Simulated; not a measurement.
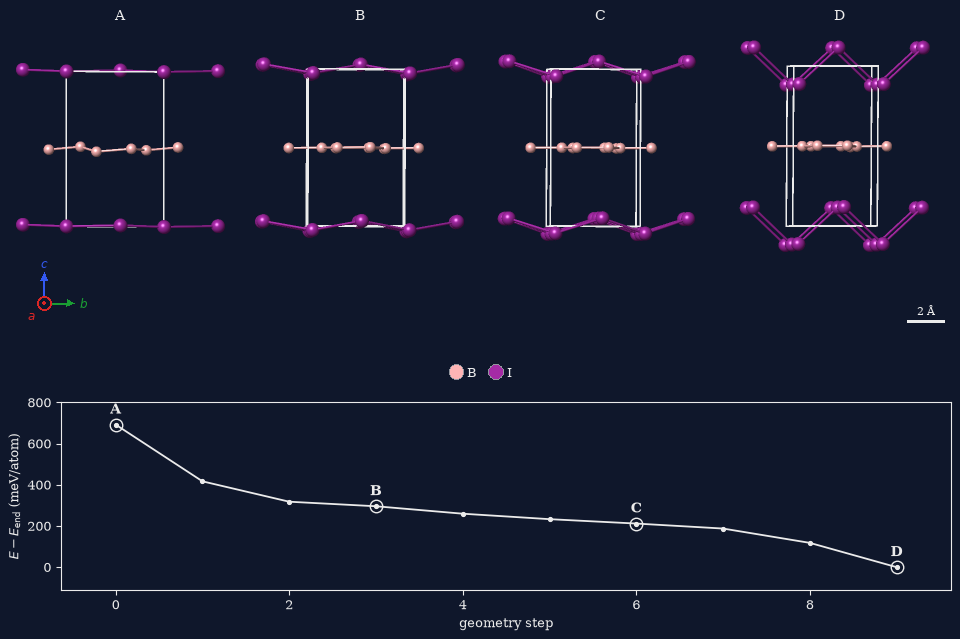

Frames of a relaxation of crystalline B2I (a generated structure, set up in P1) (coarse preliminary run), marked on the history of the run. A ball-and-stick model of the cell of the calculation, seen along the a axis.

Method: DFT PBE, scalar-relativistic, plane waves, PAW.

Input file:
```yaml
crystal:
  lattice:
    - [3.1291621435, 0.0295049457, 0.0056748875]
    - [0.051104065, 5.3260255451, -0.0190487199]
    - [0.0157317225, -0.0304876666, 8.4583286265]
  atoms:
    - { symbol: B, position: [0.8825950723, 0.3090930938, 0.4825541473] }
    - { symbol: B, position: [0.6008305732, 0.8208682464, 0.4937349881] }
    - { symbol: B, position: [0.5333077568, 0.1450084738, 0.5137059823] }
    - { symbol: B, position: [1.0122316991, 0.6667769872, 0.5026703415] }
    - { symbol: I, position: [0.0271271258, 0.0025185722, -0.0005985993] }
    - { symbol: I, position: [0.4439077727, 0.5557346266, 0.00793314] }
basis:
  ecutwfc: 420
kpoints:
  mp_grid: { grid: [8, 4, 4] }
hamiltonian:
  xc: pbe
scf:
  occupations: { method: gaussian, width: 0.2 }
  lower_state_search: "off"
output:
  forces: true
  stress: true
  eigenvalues: true
relax:
  adjacent_minimum: "off"
  f_tol: 0.025
  max_steps: 60
  cell: { stress_tol: 0.25 }
```

Launched with:
```bash
dft run input.yaml --threads 1 --pin off --max-ram 2048MiB --backend cpu --events-out ev --progress --plain --runs-dir out
```

What happens along the run?

Answer. The run was cut off at its time limit before the relaxation converged, so the last structure is only a point on the way. The largest move relative to the cell is that of I5, 1.04 Å along [−1 1 −2]. Largest moves by element: I 1.04 Å, B 0.47 Å. The volume changes by −9.8 %, with a 3.129 → 3.230 Å (+3.2 %), b 5.326 → 4.667 Å (−12.4 %), c 8.458 → 8.733 Å (+3.2 %), α 90.4° → 89.6°, β 89.8° → 88.7°, γ 88.9° → 75.0°. Some distances before and after: I5–I6 3.028 → 3.723 Å, I5–I6 (another image) 3.245 → 3.770 Å, I5–I6 (another image) 2.693 → 3.191 Å, B1–B3 2.218 → 1.816 Å. New near contacts form: B1–B3 (2.22 → 1.82 Å), B2–B4 (2.03 → 1.68 Å). Bond angles that change, for instance: I6–I5–I6 175.9° → 101.8°, B3–B2–B4 128.1° → 88.5°, B1–B4–B2 109.4° → 89.3°. The space group stays P1 (No. 1). After 9 geometry steps the energy has fallen by 692 meV per atom. Largest force component: 6.1 eV/Å at the start, 1.3 eV/Å at the end. Pressure: 4.77 GPa at the start and −3.15 GPa at the end. The run took 4.4 min on 1 thread of Arm Neoverse V2, on a shared host, peak memory 0.49 GiB. From step 0 to 3: B1 moves most (0.41 Å), volume −2.9 %, energy −397 meV per atom. From step 3 to 6: I5 moves most (0.18 Å), volume −2.5 %, energy −84.0 meV per atom. From step 6 to 9: I atoms move most (0.59 Å), volume −4.7 %, energy −212 meV per atom.

```tsv
step	E − E(0), meV/atom	largest force component, eV/Å	pressure, GPa	volume, Å³/atom
0	0.00	6.0666	4.77	23.492
1	-275.39	2.5513	0.56	23.549
2	-374.43	1.1517	3.20	22.418
3	-396.51	0.8216	1.46	22.803
4	-432.69	1.0071	-0.82	23.196
5	-459.22	1.7357	-1.09	22.982
6	-480.54	1.0338	1.51	22.228
7	-504.80	0.2732	-1.12	22.362
8	-574.35	1.2702	-2.57	21.810
9	-692.40	1.3321	-3.15	21.193
```
